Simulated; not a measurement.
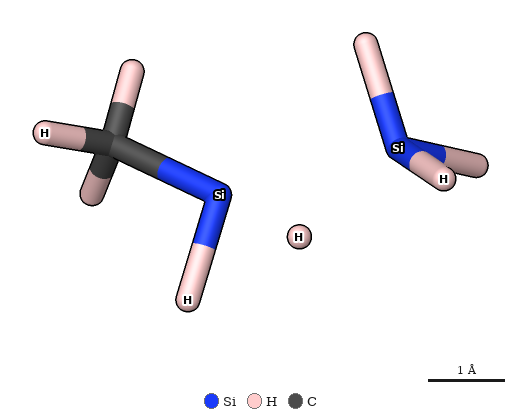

CH$_{8}$Si$_{2}$, before the constrained relaxation. A stick model, seen at a tilt.

The reaction that was planned forms Si1–H3 and breaks Si1–Si2, Si2–H3 (atoms numbered from 1 in input order).

The calculation used RKS PBE0-D4/def2-SVP.

The input:
```yaml
crystal:
  periodic: [false, false, false]
  atoms:
    - {symbol: Si, position_ang: [0.813200, 1.348000, 1.161300]}
    - {symbol: Si, position_ang: [0.267100, 0.033900, -1.006300]}
    - {symbol: H, position_ang: [-0.766700, 1.017500, 0.214100]}
    - {symbol: H, position_ang: [-0.477500, 0.626700, -2.138400]}
    - {symbol: C, position_ang: [-0.644400, -1.624900, -0.734300]}
    - {symbol: H, position_ang: [0.260000, 2.161600, 2.277000]}
    - {symbol: H, position_ang: [1.730700, 2.235600, 0.466000]}
    - {symbol: H, position_ang: [1.285100, 0.126400, 1.795200]}
    - {symbol: H, position_ang: [-1.725900, -1.515300, -0.699300]}
    - {symbol: H, position_ang: [-0.330200, -2.085600, 0.198900]}
    - {symbol: H, position_ang: [-0.411500, -2.323700, -1.534100]}
basis:
  gaussian: {orbitals: def2-SVP}
hamiltonian: {xc: pbe0, dispersion: d4}
relax: {f_tol: 0.08, max_steps: 120, escape_saddle: false, constraints: [{distance: [0, 2]}, {distance: [0, 1]}, {distance: [1, 2]}]}
```

**What does the optimiser find from here?**

The optimiser took 5 steps. The largest move after the best rigid fit is that of H6, 0.37 Å. By element the largest moves are H 0.37 Å, Si 0.09 Å, C 0.04 Å. Near-neighbour distances that change, for instance: Si1–H7 1.454 → 1.491 Å, Si2–H4 1.479 → 1.511 Å, C5–H10 1.087 → 1.101 Å, Si1–H6 1.488 → 1.502 Å. Bond angles that change, for instance: H7–Si1–H8 121.1° → 114.8°, H4–Si2–C5 102.5° → 107.1°, Si2–C5–H11 110.5° → 107.2°. The run took roughly 17 core-seconds on a shared host.

Final geometry:

```xyz
11

Si    0.8746    1.3179    1.0970
Si    0.2952   -0.0266   -1.0431
H    -0.7258    0.9340    0.2060
H    -0.5305    0.8114   -1.9916
C    -0.6826   -1.6341   -0.7185
H    -0.0082    2.0899    2.0347
H     1.8761    2.2792    0.5534
H     1.4545    0.1808    1.8660
H    -1.7745   -1.5147   -0.6909
H    -0.3441   -2.1009    0.2197
H    -0.4348   -2.3368   -1.5326
```

The end point in the same view:

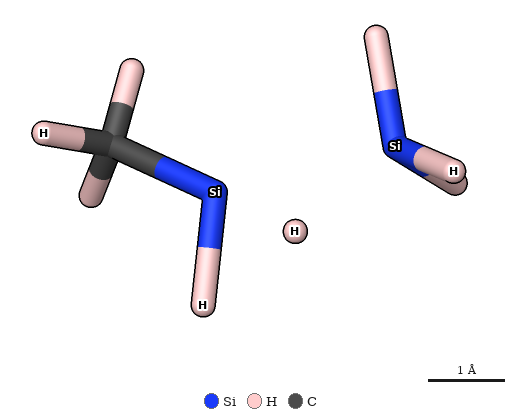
